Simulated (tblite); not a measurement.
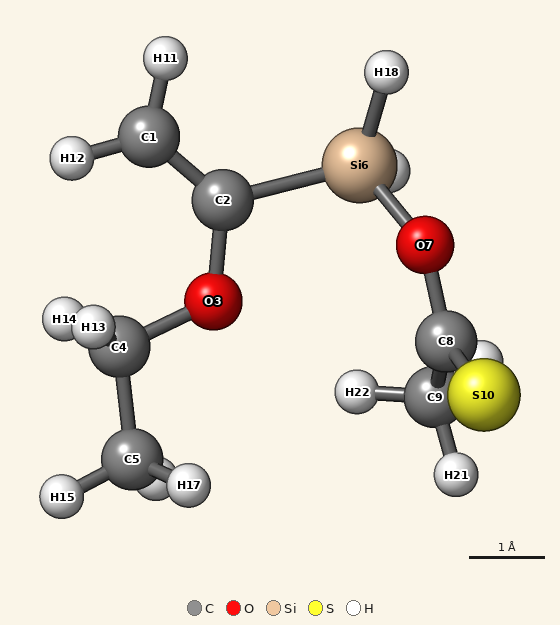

Fig. 1: The input geometry (ball-and-stick view, seen on its broad side; atoms are numbered from 1 in the order of the input). Bond lengths as drawn: C–C 1.33 to 1.52 Å, C–H 1.07 to 1.10 Å, C–O 1.32 to 1.42 Å, C–S 1.63 Å, C–Si 1.90 Å, H–Si 1.45 to 1.47 Å and O–Si 1.64 Å.

# Frequency calculation of C$_{6}$H$_{12}$O$_{2}$SSi

System: C$_{6}$H$_{12}$O$_{2}$SSi.
Method: GFN2-xTB harmonic vibrations, gas phase (tblite 0.8.0).

It belongs to a series of runs on one base structure; here: H on C replaced by OC2H5.

### Input file
```
{"job": {"kind": "ir", "xc": "GFN2-xTB", "basis": "xTB"}, "charge": 0, "multiplicity": 1}
C     -1.120018    -2.283835     1.314791
C     -0.356229    -1.227447     1.056285
O     -0.700850    -0.160916     0.274372
C     -1.933163    -0.189952    -0.421756
C     -2.005519     1.049365    -1.299190
Si     1.413253    -0.965567     1.688321
O      2.322920    -0.497004     0.408401
C      2.415400     0.533891    -0.409859
C      1.853323     1.835651     0.048289
S      3.135315     0.347064    -1.855156
H     -0.740130    -3.063814     1.947235
H     -2.118028    -2.417596     0.933857
H     -1.984985    -1.098372    -1.036396
H     -2.764118    -0.204792     0.296848
H     -2.926515     1.039623    -1.874883
H     -1.981278     1.946887    -0.686272
H     -1.159502     1.070414    -1.981581
H      2.088594    -2.199429     2.047679
H      1.422557     0.061945     2.732696
H      2.325943     2.131000     0.985144
H      2.016386     2.601288    -0.703868
H      0.786234     1.710984     0.232134
```

The first line tells a small driver script what to run in tblite; the rest is the geometry in Å.

Run on 1 CPU thread, shared host.

Command:
```bash
OMP_NUM_THREADS=1 python <driver script> task.json out
```

### Log
```
mode    cm-1     km/mol
  1      10.5      2.53
  2      25.5      0.98
  3      75.5      1.64
  4      81.6      1.92
  5     111.1      0.26
  6     123.7      2.10
  7     146.1      3.34
  8     170.0      0.86
  9     201.0      4.98
 10     225.7      2.42
 11     273.3      2.33
 12     318.3     10.29
 13     363.5      6.00
 14     393.7      0.39
 15     415.9     19.51
 16     423.6      4.82
 17     468.3      7.43
 18     540.3     75.83
 19     599.4      6.99
 20     675.9     39.01
 21     702.0     19.35
 22     717.0     86.21
 23     757.3    278.13
 24     762.7    241.29
 25     839.7     37.60
 26     848.0      0.79
 27     873.1     86.07
 28     904.4     24.88
 29     984.6     25.50
 30     989.5     37.40
 31    1026.5     69.96
 32    1084.1     34.73
 33    1124.4     41.67
 34    1143.3     10.70
 35    1192.1     51.29
 36    1231.2    119.83
 37    1246.4      0.31
 38    1282.9    783.46
 39    1329.3     11.99
 40    1366.3     31.87
 41    1402.3     11.72
 42    1408.9      0.48
 43    1442.7      8.81
 44    1449.6      5.37
 45    1479.6      3.91
 46    1487.9      1.43
 47    1494.4      3.21
 48    1665.0     80.79
 49    2237.5    271.71
 50    2365.3    209.82
 51    2882.8     50.58
 52    2909.4     33.71
 53    2997.0      5.34
 54    3010.0      1.39
 55    3043.6     24.76
 56    3047.4     13.64
 57    3051.9     28.76
 58    3065.2      8.86
 59    3109.7     30.33
 60    3152.5     25.15
```

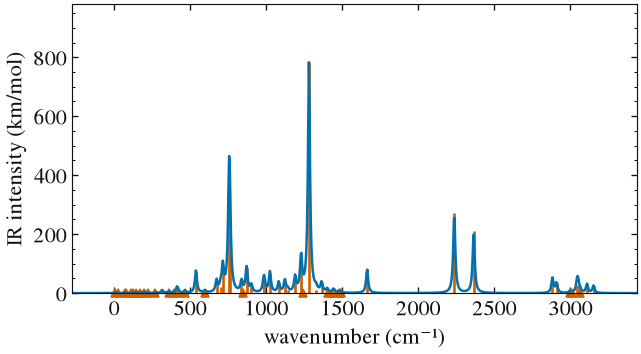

Fig. 2: Harmonic infrared spectrum, unscaled: sticks (degenerate modes added up, dark ones marked on the axis) with a Lorentzian envelope of 16 cm⁻¹ full width, scaled to the tallest stick. 60 modes from 10 to 3152 cm⁻¹, none imaginary. The strongest line is at 1283 cm⁻¹ (783 km/mol).

### Summary

```json
{"quantity": "outcome", "value": "converged"}
{"quantity": "total energy", "value": "−873.1439 eV"}
{"quantity": "zero-point energy", "value": "104.0020 kcal/mol"}
{"quantity": "wall time", "value": "2.1 s"}
{"quantity": "peak memory", "value": "0.18 GiB"}
```

Hardware used: one thread of Arm Neoverse N1. The machine was shared with other jobs.
